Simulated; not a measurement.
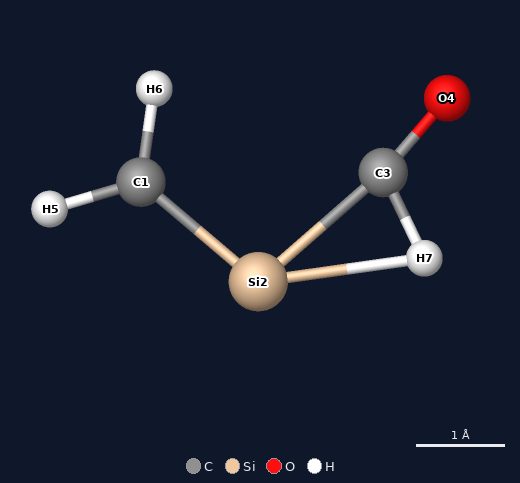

Starting structure of C₂H₃OSi (charge +1). Style: ball-and-stick. Shown at a tilt.

The run was meant to prepare an end point of a later path (hydrogen shift) calculation, from a guessed geometry; whether the relaxed structure still is that end point isn't judged here.

These are results of RKS revPBE-D4/def2-SVP, not measurements.

The input:
```yaml
crystal:
  periodic: [false, false, false]
  atoms:
    - { symbol: C, position_ang: [-0.65258, 1.00652, -0.3664] }
    - { symbol: Si, position_ang: [0.65361, 0.26718, 0.55528] }
    - { symbol: C, position_ang: [0.34493, -1.53002, 0.04798] }
    - { symbol: O, position_ang: [0.04338, -2.53518, -0.34089] }
    - { symbol: H, position_ang: [-0.84318, 2.07191, -0.36128] }
    - { symbol: H, position_ang: [-1.33082, 0.43091, -0.9867] }
    - { symbol: H, position_ang: [1.19309, -1.55134, 0.73228] }
total_charge: 1
basis:
  gaussian: { orbitals: def2-SVP }
hamiltonian:
  xc: revpbe
  dispersion: d4
relax:
  f_tol: 0.02
  max_steps: 50
```

Launched with:
```bash
dft run input.yaml --threads 1 --pin off --max-ram 2048MiB --backend cpu --events-out ev --progress --plain --runs-dir out
```

> Predict the outcome.

H7 moves most after the best rigid fit: 1.49 Å. By element the largest moves are H 1.49 Å, O 0.59 Å, C 0.57 Å, Si 0.52 Å. Near-neighbour distances that change, for instance: C3–H7 1.090 → 2.787 Å, Si2–H7 1.905 → 1.481 Å, C1–Si2 1.761 → 1.732 Å, C1–H5 1.082 → 1.105 Å. Bonds break: C3–H7 (1.09 → 2.79 Å). Bond angles that change, for instance: C1–Si2–C3 97.9° → 107.1°, Si2–C3–O4 171.8° → 177.9°, H5–C1–H6 114.5° → 116.6°. The energy falls by 4.397 eV in 16 accepted moves (17 points after the start). The largest force component goes from 6.8 to 0.013 eV/Å. The line search rejected the trial step at point 12 of the run, counted from 0. The run took about 60 core-seconds on a shared host.

History of the run:

| step | E − E(0), eV | largest force component, eV/Å | note |
| --- | --- | --- | --- |
| 0 | 0.0000 | 6.7825 |  |
| 1 | -0.9870 | 2.6820 |  |
| 2 | -1.4929 | 4.1627 |  |
| 3 | -1.8811 | 3.7872 |  |
| 4 | -2.3626 | 1.7459 |  |
| 5 | -2.7936 | 1.1833 |  |
| 6 | -3.2920 | 1.1999 |  |
| 7 | -3.7090 | 1.4257 |  |
| 8 | -4.0387 | 0.9299 |  |
| 9 | -4.2074 | 0.9159 |  |
| 10 | -4.3011 | 0.5294 |  |
| 11 | -4.3401 | 1.2178 |  |
| 12 | -4.2639 | 0.9868 | rejected |
| 13 | -4.3770 | 0.6325 |  |
| 14 | -4.3950 | 0.2839 |  |
| 15 | -4.3953 | 0.1126 |  |
| 16 | -4.3970 | 0.0232 |  |
| 17 | -4.3971 | 0.0132 |  |

Final geometry:

```xyz
7

C    -0.6076    0.9124   -0.3445
Si    0.5072   -0.1976    0.3791
C     0.0534   -1.9237   -0.2421
O    -0.2520   -2.9481   -0.6386
H    -0.5577    1.9974   -0.1408
H    -1.4029    0.5737   -1.0307
H     1.6681   -0.2540    1.2978
```

The end point in the same view:

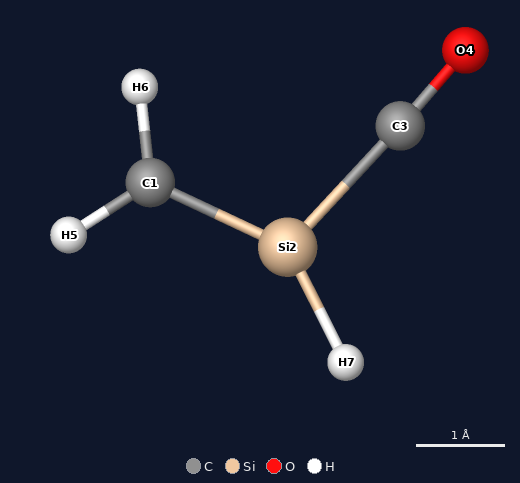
